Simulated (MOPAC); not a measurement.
# C2H8FNSi (SMILES C[Si](C)(N)F) at PM6-D3

Aim: the adiabatic ionisation energy of C2H8FNSi at PM6-D3, from 2 runs. 

The calculation is run with MOPAC 23.2.5.

3 further runs of the same task are left out: 3 set aside as unsound or not needed.

**1. Starting point**

The species is C2H8FNSi (13 atoms), meant as a singlet with charge 0. SMILES: `C[Si](C)(N)F`. All atoms were displaced at random from a relaxed shape. The run starts from this shape.

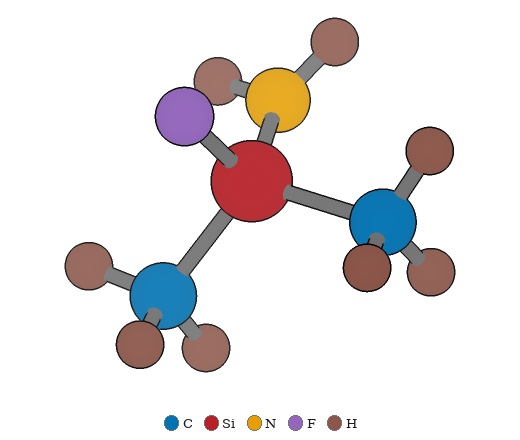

The structure, seen from a chosen angle (carbon blue, silicon red, nitrogen amber, fluorine purple, hydrogen brown).

**2. A geometry optimisation at PM6-D3**

Contents of c2h8fnsi.mop:

```
MULLIK GRADIENTS CYCLES=300 DISP GNORM=0.02 EF PM6-D3 AUX(PRECISION=6) THREADS=1
C2H8FNSi, PM6-D3

C     -1.654257 +1     0.050363 +1    -0.503748 +1
Si     0.171495 +1     0.298418 +1    -0.226042 +1
C      1.161622 +1    -1.272852 +1    -0.060114 +1
N      0.395822 +1     1.244117 +1     1.179724 +1
F      0.736126 +1     1.049338 +1    -1.539402 +1
H     -2.097068 +1    -0.525582 +1     0.330823 +1
H     -1.809349 +1    -0.474982 +1    -1.432865 +1
H     -2.157404 +1     1.009163 +1    -0.578651 +1
H      0.779589 +1    -1.882227 +1     0.756816 +1
H      2.214741 +1    -1.055098 +1     0.120162 +1
H      1.102413 +1    -1.850279 +1    -0.968611 +1
H     -0.172085 +1     2.043554 +1     1.381567 +1
H      1.315318 +1     1.340386 +1     1.580046 +1
```

Launch:

```
$ mopac c2h8fnsi.mop
```

c2h8fnsi.out:

```text
MOPAC v23.2.5
PM6-D3 CALCULATION RESULTS
[...]
 *  GNORM      - EXIT WHEN GRADIENT NORM DROPS BELOW 0.020
[...]
           Empirical Formula: C2 H8 N Si F  =    13 atoms
      MOLECULAR POINT GROUP   :   Cs
[...]
 CYCLE:     1 TIME:   0.008 TIME LEFT:  2.00D  GRAD.:    41.810 HEAT: -137.8489
[...]
 CYCLE:    82 TIME:   0.004 TIME LEFT:  2.00D  GRAD.:     0.017 HEAT: -139.3070
[...]
     SCF FIELD WAS ACHIEVED
[...]
                              SUM =       -139.30700 KCAL/MOL = FINAL HEAT OF FORMATION
          TOTAL ENERGY            =      -1081.18735 EV
          ELECTRONIC ENERGY       =      -3403.81555 EV
          CORE-CORE REPULSION     =       2322.62820 EV
          COSMO AREA              =        127.36 SQUARE ANGSTROMS
          COSMO VOLUME            =        117.85 CUBIC ANGSTROMS
          GRADIENT NORM           =          0.01726          =       0.00479 PER ATOM
          IONIZATION POTENTIAL    =          9.973095 EV
          HOMO LUMO ENERGIES (EV) =         -9.973  1.487
          NO. OF FILLED LEVELS    =         16
          MOLECULAR WEIGHT        =         93.1758         POINT GROUP:  Cs
[...]
              NET ATOMIC CHARGES AND DIPOLE CONTRIBUTIONS
  ATOM NO.   TYPE          CHARGE      No. of ELECS.   s-Pop       p-Pop       d-Pop
    1          C          -0.643813        4.6438     1.07353     3.57028
    2         Si           0.572350        3.4276     0.99697     1.25081     1.17987
    3          C          -0.643750        4.6437     1.07352     3.57023
    4          N          -0.525036        5.5250     1.46446     4.06057
    5          F          -0.296949        7.2969     1.93237     5.36458
    6          H           0.176663        0.8233     0.82334
    7          H           0.179829        0.8202     0.82017
    8          H           0.174832        0.8252     0.82517
    9          H           0.176665        0.8233     0.82333
   10          H           0.174830        0.8252     0.82517
   11          H           0.179798        0.8202     0.82020
   12          H           0.237292        0.7627     0.76271
[...]
 DIPOLE           X         Y         Z       TOTAL
 POINT-CHG.    -0.587    -0.447     2.392     2.503
 HYBRID         0.168     0.313    -0.135     0.380
 SUM           -0.419    -0.134     2.257     2.299
[...]
 * JOB ENDED NORMALLY *
[...]
```

It took 0.32 s on 1 thread of Arm Neoverse V2, shared host.

The path in brief:

```tsv
step	energy from the first frame kept (eV)	largest force (eV/Å)
0	0.0000	0.8173
4	-0.0514	0.2824
8	-0.0590	0.0787
12	-0.0609	0.0443
16	-0.0619	0.0265
20	-0.0625	0.0324
24	-0.0629	0.0103
28	-0.0630	0.0075
32	-0.0630	0.0054
36	-0.0631	0.0085
40	-0.0631	0.0046
44	-0.0631	0.0045
48	-0.0632	0.0067
52	-0.0632	0.0027
56	-0.0629	0.0295
60	-0.0632	0.0010
64	-0.0632	0.0009
68	-0.0632	0.0011
72	-0.0632	0.0007
76	-0.0630	0.0218
80	-0.0632	0.0004
81	-0.0632	0.0003
```

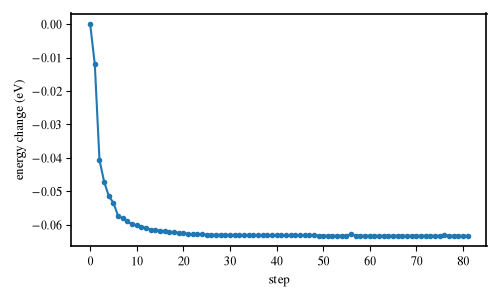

Energy along the run.

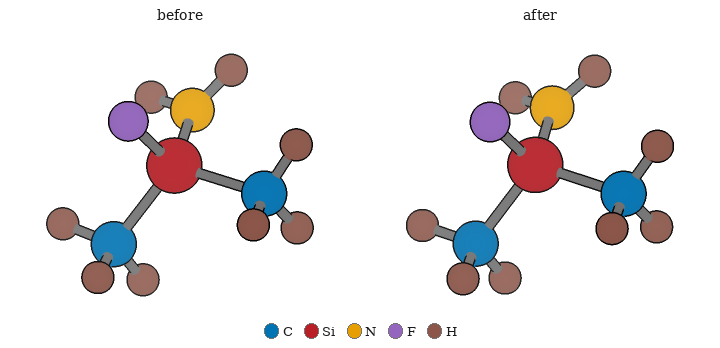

Before and after, at one scale.

After the run. Bond lengths: C1–Si2 1.847 Å, Si2–C3 1.847 Å, Si2–N4 1.709 Å, Si2–F5 1.594 Å, C1–H6 1.102 Å, C1–H7 1.103 Å, C1–H8 1.100 Å, C3–H9 1.102 Å, C3–H10 1.100 Å, C3–H11 1.103 Å, N4–H12 1.008 Å, N4–H13 1.008 Å. Some angles: C1–Si2–C3 113.6°, C1–Si2–N4 110.4°, C1–Si2–F5 105.7°, C3–Si2–N4 110.4°, C3–Si2–F5 105.7°, N4–Si2–F5 110.7°, Si2–C1–H6 109.7°, Si2–C1–H7 109.8°, Si2–C1–H8 112.7°, Si2–C3–H9 109.7°.

**3. The doublet cation: a geometry optimisation at PM6-D3**

Contents of c2h8fnsi.mop:

```
DOUBLET UHF CYCLES=300 CHARGE=1 GNORM=0.05 DISP PM6-D3 AUX(PRECISION=6) THREADS=1
C2H8FNSi optimise

C     -1.626812 1     0.042899 1    -0.512733 1
Si     0.177171 1     0.306410 1    -0.218071 1
C      1.141648 1    -1.262309 1    -0.078247 1
N      0.419708 1     1.281265 1     1.164967 1
F      0.726135 1     1.035154 1    -1.525476 1
H     -2.064331 1    -0.514018 1     0.331624 1
H     -1.773689 1    -0.549572 1    -1.431953 1
H     -2.180374 1     0.985965 1    -0.630637 1
H      0.771791 1    -1.851642 1     0.776378 1
H      2.218635 1    -1.087408 1     0.060669 1
H      1.014699 1    -1.863511 1    -0.994725 1
H     -0.198340 1     2.026356 1     1.446272 1
H      1.286348 1     1.329045 1     1.677744 1
```

Launch:

```
$ mopac c2h8fnsi.mop
```

c2h8fnsi.out:

```text
MOPAC v23.2.5
PM6-D3 CALCULATION RESULTS
[...]
 *  GNORM      - EXIT WHEN GRADIENT NORM DROPS BELOW 0.050
[...]
           Empirical Formula: C2 H8 N Si F  =    13 atoms
      MOLECULAR POINT GROUP   :   Cs
[...]
 CYCLE:     1 TIME:   0.012 TIME LEFT:  2.00D  GRAD.:    91.317 HEAT:  87.59531
[...]
 CYCLE:   103 TIME:   0.004 TIME LEFT:  2.00D  GRAD.:     0.026 HEAT:  73.20282
[...]
     SCF FIELD WAS ACHIEVED
[...]
                              SUM =         73.20282 KCAL/MOL = FINAL HEAT OF FORMATION
          TOTAL ENERGY            =      -1071.96470 EV
          ELECTRONIC ENERGY       =      -3389.46749 EV
          CORE-CORE REPULSION     =       2317.50279 EV
          COSMO AREA              =        128.04 SQUARE ANGSTROMS
          COSMO VOLUME            =        119.23 CUBIC ANGSTROMS
          GRADIENT NORM           =          0.02597          =       0.00720 PER ATOM
          IONIZATION POTENTIAL    =         15.238885 EV
          ALPHA SOMO LUMO (EV)    =        -15.239 -4.670
          BETA  SOMO LUMO (EV)    =        -15.250 -7.718
          NO. OF ALPHA ELECTRONS  =         16
          NO. OF BETA  ELECTRONS  =         15
          MOLECULAR WEIGHT        =         93.1758         POINT GROUP:  C1
[...]
              NET ATOMIC CHARGES AND DIPOLE CONTRIBUTIONS
  ATOM NO.   TYPE          CHARGE      No. of ELECS.   s-Pop       p-Pop       d-Pop
    1          C          -0.690118        4.6901     1.08807     3.60205
    2         Si           0.945183        3.0548     0.91169     1.04904     1.09408
    3          C          -0.338973        4.3390     1.15832     3.18065
    4          N          -0.535462        5.5355     1.46792     4.06754
    5          F          -0.258141        7.2581     1.92762     5.33052
    6          H           0.215695        0.7843     0.78430
    7          H           0.222928        0.7771     0.77707
    8          H           0.237440        0.7626     0.76256
    9          H           0.206920        0.7931     0.79308
   10          H           0.228033        0.7720     0.77197
   11          H           0.212986        0.7870     0.78701
   12          H           0.276676        0.7233     0.72332
[...]
 DIPOLE           X         Y         Z       TOTAL
 POINT-CHG.    -0.459    -2.350     3.125     3.937
 HYBRID         0.323     0.117    -0.049     0.347
 SUM           -0.136    -2.232     3.077     3.804
[...]
                    (S**2)  =    0.755939
[...]
 * JOB ENDED NORMALLY *
[...]
```

Run time: 0.52 s. Hardware: 1 thread of Arm Neoverse V2, shared host.

The path in brief:

```tsv
step	energy from the first frame kept (eV)	largest force (eV/Å)
0	0.0000	2.4781
5	-0.3946	1.4555
10	-0.4706	0.2553
15	-0.5131	0.1863
20	-0.5663	0.3797
25	-0.6000	0.1129
30	-0.6192	0.0713
35	-0.6217	0.0324
40	-0.6227	0.0205
45	-0.6234	0.0161
50	-0.6237	0.0099
55	-0.6239	0.0070
60	-0.6240	0.0069
65	-0.6240	0.0040
70	-0.6241	0.0024
75	-0.6241	0.0024
80	-0.6241	0.0040
85	-0.6241	0.0026
90	-0.6241	0.0012
95	-0.6241	0.0015
100	-0.6241	0.0017
102	-0.6241	0.0005
```

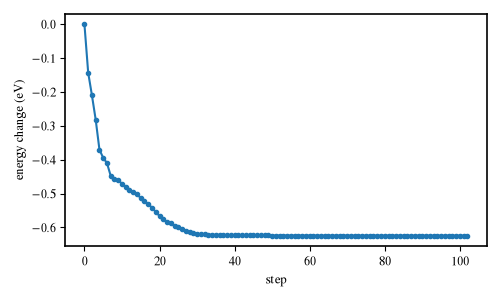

Energy along the run.

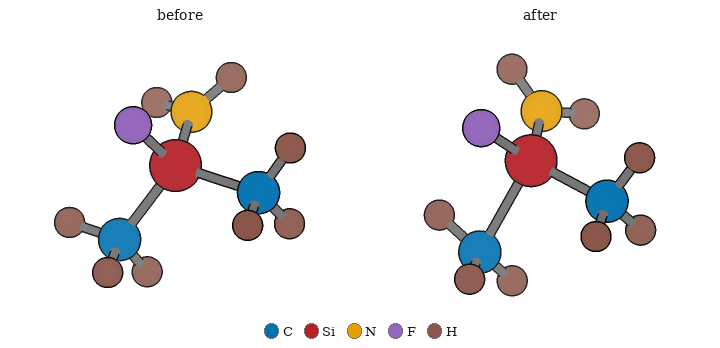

Before and after, at one scale.

After the run. Bond lengths: C1–Si2 1.806 Å, Si2–C3 2.059 Å, Si2–N4 1.679 Å, Si2–F5 1.561 Å, C1–H6 1.108 Å, C1–H7 1.110 Å, C1–H8 1.122 Å, C3–H9 1.095 Å, C3–H10 1.122 Å, C3–H11 1.098 Å, N4–H12 1.023 Å, N4–H13 1.021 Å. Some angles: C1–Si2–C3 96.5°, C1–Si2–N4 119.0°, C1–Si2–F5 112.4°, C3–Si2–N4 110.5°, C3–Si2–F5 101.7°, N4–Si2–F5 113.8°, Si2–C1–H6 114.5°, Si2–C1–H7 115.2°, Si2–C1–H8 106.6°, Si2–C3–H9 107.8°.

**4. Summary of results**

Level: PM6-D3.

```
                                                               quantity            value
                                 run 1, PM6-D3: total energy at the end     -39.73290 Eh
                                           run 1, PM6-D3: dipole moment           2.30 D
                                             run 1, PM6-D3: HOMO energy         -9.97 eV
                                             run 1, PM6-D3: LUMO energy          1.49 eV
                                           run 1, PM6-D3: HOMO–LUMO gap         11.46 eV
                                       run 1, PM6-D3: dispersion energy     -8.18 kJ/mol
                                       run 1, PM6-D3: heat of formation  -139.3 kcal/mol
                                doublet cation: total energy at the end     -39.39398 Eh
                             doublet cation: HOMO energy (over α and β)        -15.24 eV
                             doublet cation: LUMO energy (over α and β)         -7.72 eV
                                      doublet cation: dispersion energy     -8.83 kJ/mol
                                      doublet cation: heat of formation    73.2 kcal/mol
                                                   doublet cation: ⟨S²⟩            0.756
adiabatic ionisation energy (to the doublet cation, no zero-point term)         9.215 eV
```

In words: The adiabatic ionisation energy (to the doublet cation, no zero-point term) is 9.22 eV (889 kJ/mol). The optimisation (run 1, PM6-D3) took 81 steps and changed the energy by -0.063 eV. The optimisation (doublet cation) took 102 steps and changed the energy by -0.624 eV.
